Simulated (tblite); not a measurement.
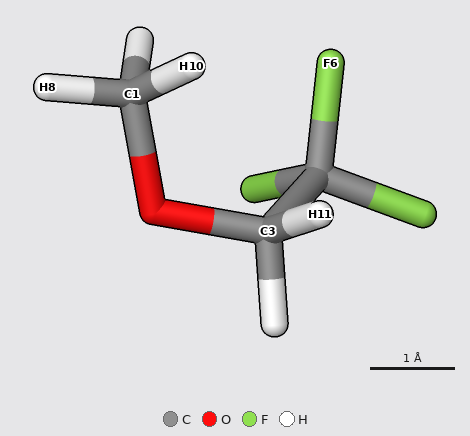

Figure 1. The starting structure (stick view, seen at a tilt; atoms are numbered from 1 in the order of the input). Bond lengths as drawn: C–C 1.51 Å, C–F 1.35 to 1.36 Å, C–H 1.08 to 1.11 Å and C–O 1.42 to 1.46 Å.

## Geometry relaxation of C3H5F3O (part 1 of 3)

System: C3H5F3O (2,2,2-trifluoroethyl methyl ether).
Method: GFN2-xTB geometry optimisation, gas phase (tblite 0.8.0).

**Input**
```
{"job": {"kind": "relax", "xc": "GFN2-xTB", "basis": "xTB"}, "charge": 0, "multiplicity": 1}
C      1.669000    -0.257100    -0.097300
O      0.671600     0.153600    -1.075600
C     -0.499300     0.669200    -0.462800
C     -1.342000    -0.277800     0.361200
F     -2.532300     0.260600     0.724100
F     -0.721200    -0.602100     1.529900
F     -1.598600    -1.438900    -0.282800
H      2.596700    -0.459600    -0.615000
H      1.343200    -1.168800     0.420200
H      1.830000     0.547700     0.634400
H     -0.268200     1.562900     0.113400
H     -1.146600     1.008900    -1.301800
```

The first line tells a small driver script what to run in tblite; the rest is the geometry in Å.

Command:
```bash
OMP_NUM_THREADS=1 python <driver script> task.json out
```

**What the program printed**
```
step      E/eV     max force
  0    -740.92114    1.727
  1    -740.99612    0.485
  2    -741.01081    0.374
  3    -741.02314    0.296
  4    -741.02962    0.211
  5    -741.03440    0.161
  6    -741.03722    0.124
  7    -741.03882    0.114
  8    -741.03958    0.073
  9    -741.03997    0.056
 10    -741.04023    0.048
 11    -741.04056    0.064
 12    -741.04104    0.072
 13    -741.04171    0.074
 14    -741.04243    0.079
 15    -741.04307    0.065
 16    -741.04364    0.067
 17    -741.04412    0.052
 18    -741.04446    0.045
 19    -741.04466    0.039
 20    -741.04482    0.035
 21    -741.04500    0.038
 22    -741.04524    0.050
 23    -741.04548    0.043
 24    -741.04568    0.037
 25    -741.04583    0.036
 26    -741.04595    0.029
 27    -741.04605    0.028
 28    -741.04612    0.024
 29    -741.04619    0.025
 30    -741.04627    0.027
 31    -741.04637    0.027
 32    -741.04649    0.031
 33    -741.04661    0.028
 34    -741.04675    0.033
 35    -741.04690    0.040
 36    -741.04711    0.043
 37    -741.04736    0.048
 38    -741.04762    0.048
 39    -741.04785    0.035
 40    -741.04804    0.032
 41    -741.04817    0.026
 42    -741.04827    0.022
 43    -741.04835    0.021
 44    -741.04844    0.027
 45    -741.04854    0.028
 46    -741.04865    0.031
 47    -741.04874    0.025
 48    -741.04880    0.016
 49    -741.04883    0.012
 50    -741.04884    0.008
```

**Trajectory as extended XYZ (Å, eV, eV/Å), 51 frames, from step=0 to step=50**
```
12
Properties=species:S:1:pos:R:3:forces:R:3 step=0 energy=-740.92114
C     1.6690   -0.2571   -0.0973   -0.7760   0.2370  -0.2300
O     0.6716    0.1536   -1.0756   -0.0300  -0.2880   1.3870
C    -0.4993    0.6692   -0.4628    0.1460   0.5450  -1.6320
C    -1.3420   -0.2778    0.3612    0.0360  -0.7890   0.6390
F    -2.5323    0.2606    0.7241    0.6360  -0.2150  -0.3610
F    -0.7212   -0.6021    1.5299   -0.4240  -0.0090  -0.4140
F    -1.5986   -1.4389   -0.2828    0.0450   0.5920   0.4210
H     2.5967   -0.4596   -0.6150   -0.0260   0.0450  -0.2980
H     1.3432   -1.1688    0.4202    0.0900   0.1800  -0.0850
H     1.8300    0.5477    0.6344   -0.0490  -0.1590  -0.1320
H    -0.2682    1.5629    0.1134    0.0800   0.1100   0.4860
H    -1.1466    1.0089   -1.3018    0.2720  -0.2490   0.2190
12
Properties=species:S:1:pos:R:3:forces:R:3 step=1 energy=-740.99612
C     1.6579   -0.2538   -0.1006   -0.2090   0.0670   0.0200
O     0.6712    0.1495   -1.0558   -0.0880  -0.2060   0.4300
C    -0.4972    0.6770   -0.4861    0.1650   0.1970  -0.0610
C    -1.3415   -0.2891    0.3703    0.3190   0.0630  -0.0630
F    -2.5232    0.2576    0.7189    0.2810  -0.0740  -0.2120
F    -0.7272   -0.6022    1.5240   -0.1490  -0.1060  -0.0080
F    -1.5979   -1.4305   -0.2768   -0.0390   0.0730   0.1840
H     2.5964   -0.4589   -0.6192   -0.2900   0.1100  -0.1920
H     1.3445   -1.1662    0.4190    0.0690   0.0920  -0.0130
H     1.8293    0.5455    0.6325   -0.0370  -0.0900  -0.0500
H    -0.2670    1.5645    0.1204   -0.0100  -0.0520   0.2560
H    -1.1427    1.0054   -1.2987   -0.0120  -0.0740  -0.2910
12
Properties=species:S:1:pos:R:3:forces:R:3 step=2 energy=-741.01081
C     1.6529   -0.2522   -0.1006   -0.0040  -0.0170   0.1040
O     0.6696    0.1454   -1.0460   -0.1090  -0.1290   0.0380
C    -0.4941    0.6813   -0.4899    0.0270   0.0870   0.1530
C    -1.3358   -0.2893    0.3702    0.2290   0.1600  -0.1430
F    -2.5172    0.2559    0.7146    0.1620   0.0130  -0.1650
F    -0.7306   -0.6041    1.5232   -0.0320  -0.1070   0.0930
F    -1.5986   -1.4282   -0.2728   -0.0110  -0.0370   0.0810
H     2.5912   -0.4569   -0.6231   -0.3110   0.1170  -0.1710
H     1.3459   -1.1643    0.4186    0.0530   0.0160   0.0460
H     1.8286    0.5436    0.6314   -0.0200  -0.0220   0.0170
H    -0.2671    1.5638    0.1256   -0.0130  -0.0210   0.2060
H    -1.1425    1.0037   -1.3034    0.0290  -0.0610  -0.2580
12
Properties=species:S:1:pos:R:3:forces:R:3 step=3 energy=-741.02314
C     1.6488   -0.2514   -0.0983    0.0720  -0.0530   0.1070
O     0.6658    0.1393   -1.0373   -0.0890  -0.0320  -0.2250
C    -0.4915    0.6869   -0.4910   -0.0810  -0.0140   0.1860
C    -1.3268   -0.2867    0.3677    0.0470   0.0870  -0.0800
F    -2.5086    0.2550    0.7073    0.0330   0.1190  -0.1080
F    -0.7339   -0.6079    1.5244    0.0610  -0.0610   0.0980
F    -1.5991   -1.4269   -0.2678    0.0550  -0.0780  -0.0190
H     2.5803   -0.4527   -0.6302   -0.2260   0.0940  -0.1670
H     1.3482   -1.1626    0.4195    0.0340  -0.0800   0.1170
H     1.8276    0.5418    0.6311   -0.0010   0.0550   0.0850
H    -0.2673    1.5631    0.1348   -0.0120   0.0130   0.1300
H    -1.1410    1.0007   -1.3122    0.1070  -0.0500  -0.1230
12
Properties=species:S:1:pos:R:3:forces:R:3 step=4 energy=-741.02962
C     1.6468   -0.2516   -0.0954    0.0220  -0.0380   0.0460
O     0.6621    0.1351   -1.0351   -0.0440   0.0220  -0.1960
C    -0.4913    0.6902   -0.4897   -0.0700  -0.0620   0.1080
C    -1.3210   -0.2846    0.3656   -0.0660  -0.0140   0.0110
F    -2.5027    0.2566    0.7010   -0.0370   0.1590  -0.0640
F    -0.7351   -0.6111    1.5264    0.0770  -0.0110   0.0450
F    -1.5982   -1.4269   -0.2651    0.0950  -0.0650  -0.0600
H     2.5702   -0.4486   -0.6376   -0.1250   0.0640  -0.1580
H     1.3502   -1.1630    0.4221    0.0280  -0.1020   0.1320
H     1.8270    0.5417    0.6323   -0.0010   0.0710   0.0880
H    -0.2676    1.5630    0.1426   -0.0130   0.0080   0.0610
H    -1.1380    0.9980   -1.3191    0.1340  -0.0320  -0.0130
12
Properties=species:S:1:pos:R:3:forces:R:3 step=5 energy=-741.03440
C     1.6449   -0.2522   -0.0928   -0.0340  -0.0130  -0.0140
O     0.6586    0.1322   -1.0357    0.0050   0.0480  -0.0470
C    -0.4919    0.6918   -0.4875   -0.0180  -0.0750   0.0140
C    -1.3178   -0.2838    0.3646   -0.1150  -0.0750   0.0650
F    -2.4987    0.2608    0.6947   -0.0700   0.1430  -0.0230
F    -0.7348   -0.6136    1.5283    0.0490   0.0320  -0.0110
F    -1.5957   -1.4279   -0.2638    0.1020  -0.0370  -0.0640
H     2.5602   -0.4443   -0.6465   -0.0420   0.0330  -0.1270
H     1.3523   -1.1651    0.4266    0.0310  -0.0660   0.1010
H     1.8264    0.5428    0.6348   -0.0130   0.0380   0.0430
H    -0.2681    1.5629    0.1499   -0.0170  -0.0200  -0.0060
H    -1.1331    0.9952   -1.3246    0.1200  -0.0070   0.0680
12
Properties=species:S:1:pos:R:3:forces:R:3 step=6 energy=-741.03722
C     1.6431   -0.2528   -0.0914   -0.0390  -0.0010  -0.0330
O     0.6566    0.1312   -1.0366    0.0310   0.0400   0.0750
C    -0.4924    0.6913   -0.4856    0.0190  -0.0610  -0.0230
C    -1.3177   -0.2845    0.3651   -0.0920  -0.0630   0.0550
F    -2.4975    0.2659    0.6905   -0.0620   0.0850  -0.0010
F    -0.7338   -0.6146    1.5293    0.0030   0.0490  -0.0350
F    -1.5923   -1.4293   -0.2642    0.0760  -0.0140  -0.0400
H     2.5532   -0.4410   -0.6543   -0.0070   0.0140  -0.0840
H     1.3543   -1.1674    0.4311    0.0370  -0.0090   0.0500
H     1.8257    0.5440    0.6369   -0.0240  -0.0080  -0.0110
H    -0.2687    1.5623    0.1541   -0.0180  -0.0460  -0.0400
H    -1.1280    0.9935   -1.3268    0.0760   0.0130   0.0870
12
Properties=species:S:1:pos:R:3:forces:R:3 step=7 energy=-741.03882
C     1.6417   -0.2532   -0.0911   -0.0080   0.0000  -0.0210
O     0.6561    0.1315   -1.0363    0.0320   0.0110   0.1090
C    -0.4925    0.6897   -0.4844    0.0250  -0.0340  -0.0130
C    -1.3195   -0.2857    0.3661   -0.0420  -0.0170   0.0120
F    -2.4983    0.2705    0.6882   -0.0350   0.0180   0.0040
F    -0.7331   -0.6142    1.5294   -0.0360   0.0460  -0.0280
F    -1.5889   -1.4305   -0.2653    0.0350   0.0010  -0.0090
H     2.5490   -0.4389   -0.6602    0.0000   0.0050  -0.0450
H     1.3561   -1.1689    0.4346    0.0410   0.0300   0.0080
H     1.8249    0.5446    0.6379   -0.0240  -0.0350  -0.0400
H    -0.2695    1.5610    0.1556   -0.0160  -0.0510  -0.0380
H    -1.1237    0.9928   -1.3265    0.0280   0.0250   0.0620
12
Properties=species:S:1:pos:R:3:forces:R:3 step=8 energy=-741.03958
C     1.6413   -0.2536   -0.0913    0.0230  -0.0040  -0.0040
O     0.6565    0.1320   -1.0347    0.0160  -0.0140   0.0700
C    -0.4923    0.6881   -0.4836    0.0120  -0.0130   0.0070
C    -1.3212   -0.2864    0.3666   -0.0070   0.0160  -0.0190
F    -2.4995    0.2730    0.6874   -0.0150  -0.0210  -0.0030
F    -0.7333   -0.6131    1.5290   -0.0510   0.0360  -0.0080
F    -1.5867   -1.4313   -0.2662    0.0040   0.0050   0.0090
H     2.5472   -0.4379   -0.6636    0.0010   0.0010  -0.0250
H     1.3576   -1.1691    0.4364    0.0390   0.0330  -0.0070
H     1.8241    0.5442    0.6377   -0.0110  -0.0310  -0.0350
H    -0.2701    1.5595    0.1553   -0.0100  -0.0350  -0.0150
H    -1.1213    0.9931   -1.3250   -0.0010   0.0280   0.0280
12
Properties=species:S:1:pos:R:3:forces:R:3 step=9 energy=-741.03997
C     1.6417   -0.2539   -0.0914    0.0360  -0.0070   0.0040
O     0.6569    0.1320   -1.0328   -0.0020  -0.0270   0.0140
C    -0.4920    0.6871   -0.4831   -0.0020   0.0010   0.0150
C    -1.3223   -0.2864    0.3665    0.0040   0.0240  -0.0250
F    -2.5005    0.2738    0.6870   -0.0100  -0.0350  -0.0110
F    -0.7343   -0.6118    1.5287   -0.0480   0.0260   0.0110
F    -1.5856   -1.4315   -0.2665   -0.0110   0.0030   0.0130
H     2.5465   -0.4374   -0.6657    0.0060  -0.0010  -0.0170
H     1.3592   -1.1687    0.4372    0.0360   0.0140  -0.0040
H     1.8236    0.5436    0.6370    0.0060  -0.0120  -0.0150
H    -0.2706    1.5581    0.1549   -0.0030  -0.0130   0.0110
H    -1.1201    0.9938   -1.3237   -0.0120   0.0250   0.0050
12
Properties=species:S:1:pos:R:3:forces:R:3 step=10 energy=-741.04023
C     1.6425   -0.2541   -0.0915    0.0320  -0.0050   0.0010
O     0.6572    0.1315   -1.0313   -0.0140  -0.0310  -0.0260
C    -0.4919    0.6864   -0.4826   -0.0080   0.0090   0.0120
C    -1.3229   -0.2861    0.3660    0.0010   0.0160  -0.0160
F    -2.5013    0.2736    0.6864   -0.0150  -0.0320  -0.0190
F    -0.7359   -0.6105    1.5287   -0.0370   0.0190   0.0230
F    -1.5851   -1.4316   -0.2664   -0.0160  -0.0010   0.0100
H     2.5461   -0.4371   -0.6675    0.0140  -0.0020  -0.0140
H     1.3608   -1.1682    0.4376    0.0320  -0.0070   0.0030
H     1.8233    0.5430    0.6363    0.0210   0.0080   0.0030
H    -0.2710    1.5570    0.1549    0.0040   0.0050   0.0280
H    -1.1195    0.9947   -1.3228   -0.0130   0.0210  -0.0050
12
Properties=species:S:1:pos:R:3:forces:R:3 step=11 energy=-741.04056
C     1.6439   -0.2545   -0.0916    0.0160  -0.0010  -0.0060
O     0.6571    0.1302   -1.0298   -0.0240  -0.0280  -0.0520
C    -0.4918    0.6860   -0.4820   -0.0090   0.0160   0.0020
C    -1.3237   -0.2855    0.3653   -0.0100  -0.0010   0.0030
F    -2.5025    0.2729    0.6853   -0.0270  -0.0200  -0.0270
F    -0.7386   -0.6086    1.5292   -0.0210   0.0120   0.0300
F    -1.5847   -1.4317   -0.2661   -0.0160  -0.0060   0.0040
H     2.5459   -0.4367   -0.6700    0.0230  -0.0030  -0.0090
H     1.3635   -1.1678    0.4383    0.0280  -0.0280   0.0100
H     1.8235    0.5424    0.6355    0.0360   0.0250   0.0160
H    -0.2714    1.5559    0.1557    0.0130   0.0190   0.0400
H    -1.1190    0.9961   -1.3218   -0.0090   0.0150  -0.0110
12
Properties=species:S:1:pos:R:3:forces:R:3 step=12 energy=-741.04104
C     1.6463   -0.2551   -0.0920   -0.0090   0.0060  -0.0170
O     0.6566    0.1275   -1.0283   -0.0310  -0.0200  -0.0620
C    -0.4918    0.6855   -0.4810   -0.0080   0.0210  -0.0100
C    -1.3251   -0.2847    0.3643   -0.0250  -0.0230   0.0290
F    -2.5049    0.2716    0.6828   -0.0420  -0.0020  -0.0370
F    -0.7431   -0.6053    1.5305    0.0010   0.0020   0.0330
F    -1.5844   -1.4320   -0.2655   -0.0110  -0.0120  -0.0030
H     2.5459   -0.4361   -0.6742    0.0300  -0.0020   0.0020
H     1.3683   -1.1677    0.4396    0.0230  -0.0440   0.0120
H     1.8245    0.5421    0.6346    0.0500   0.0380   0.0190
H    -0.2716    1.5543    0.1576    0.0250   0.0270   0.0450
H    -1.1183    0.9986   -1.3205   -0.0010   0.0070  -0.0130
12
Properties=species:S:1:pos:R:3:forces:R:3 step=13 energy=-741.04171
C     1.6496   -0.2558   -0.0928   -0.0370   0.0120  -0.0250
O     0.6552    0.1233   -1.0269   -0.0330  -0.0040  -0.0440
C    -0.4918    0.6852   -0.4796   -0.0070   0.0200  -0.0150
C    -1.3276   -0.2840    0.3634   -0.0380  -0.0380   0.0510
F    -2.5094    0.2695    0.6784   -0.0540   0.0180  -0.0460
F    -0.7499   -0.6005    1.5329    0.0200  -0.0100   0.0270
F    -1.5840   -1.4327   -0.2646   -0.0010  -0.0160  -0.0050
H     2.5463   -0.4352   -0.6804    0.0270   0.0020   0.0220
H     1.3759   -1.1682    0.4416    0.0170  -0.0450   0.0040
H     1.8269    0.5421    0.6333    0.0580   0.0380   0.0050
H    -0.2716    1.5524    0.1613    0.0390   0.0250   0.0380
H    -1.1172    1.0025   -1.3188    0.0080  -0.0020  -0.0110
12
Properties=species:S:1:pos:R:3:forces:R:3 step=14 energy=-741.04243
C     1.6529   -0.2565   -0.0942   -0.0510   0.0140  -0.0240
O     0.6531    0.1183   -1.0259   -0.0270   0.0130  -0.0050
C    -0.4920    0.6852   -0.4780   -0.0080   0.0110  -0.0060
C    -1.3312   -0.2835    0.3631   -0.0400  -0.0350   0.0530
F    -2.5157    0.2673    0.6725   -0.0530   0.0300  -0.0500
F    -0.7576   -0.5950    1.5363    0.0250  -0.0210   0.0130
F    -1.5837   -1.4338   -0.2636    0.0100  -0.0160   0.0020
H     2.5474   -0.4342   -0.6870    0.0120   0.0080   0.0420
H     1.3852   -1.1694    0.4439    0.0100  -0.0260  -0.0150
H     1.8307    0.5427    0.6318    0.0540   0.0240  -0.0260
H    -0.2707    1.5505    0.1662    0.0500   0.0080   0.0190
H    -1.1159    1.0071   -1.3170    0.0160  -0.0110  -0.0040
12
Properties=species:S:1:pos:R:3:forces:R:3 step=15 energy=-741.04307
C     1.6551   -0.2569   -0.0958   -0.0440   0.0110  -0.0130
O     0.6507    0.1142   -1.0253   -0.0160   0.0230   0.0330
C    -0.4924    0.6854   -0.4765   -0.0090  -0.0010   0.0140
C    -1.3350   -0.2835    0.3636   -0.0270  -0.0150   0.0330
F    -2.5223    0.2657    0.6664   -0.0360   0.0260  -0.0440
F    -0.7640   -0.5905    1.5396    0.0130  -0.0250  -0.0030
F    -1.5834   -1.4351   -0.2627    0.0180  -0.0110   0.0150
H     2.5486   -0.4331   -0.6918   -0.0070   0.0130   0.0500
H     1.3936   -1.1709    0.4454    0.0010   0.0010  -0.0320
H     1.8352    0.5436    0.6297    0.0380   0.0060  -0.0530
H    -0.2690    1.5489    0.1707    0.0510  -0.0130  -0.0020
H    -1.1147    1.0110   -1.3155    0.0190  -0.0150   0.0040
12
Properties=species:S:1:pos:R:3:forces:R:3 step=16 energy=-741.04364
C     1.6561   -0.2570   -0.0973   -0.0210   0.0050   0.0010
O     0.6484    0.1113   -1.0245   -0.0040   0.0240   0.0500
C    -0.4930    0.6855   -0.4748   -0.0090  -0.0120   0.0320
C    -1.3387   -0.2837    0.3646   -0.0080   0.0100   0.0020
F    -2.5284    0.2647    0.6606   -0.0110   0.0130  -0.0310
F    -0.7689   -0.5874    1.5423   -0.0100  -0.0230  -0.0140
F    -1.5829   -1.4364   -0.2616    0.0200  -0.0050   0.0260
H     2.5497   -0.4321   -0.6943   -0.0210   0.0140   0.0410
H     1.4003   -1.1722    0.4459   -0.0120   0.0230  -0.0400
H     1.8397    0.5445    0.6270    0.0180  -0.0060  -0.0640
H    -0.2664    1.5475    0.1743    0.0420  -0.0280  -0.0160
H    -1.1134    1.0139   -1.3143    0.0170  -0.0160   0.0130
```

The GFN2-xTB geometry optimisation behind this (12 atoms in its input) needed 0.32 s on one thread of Arm Neoverse V1. The host was shared, so the time is rough.
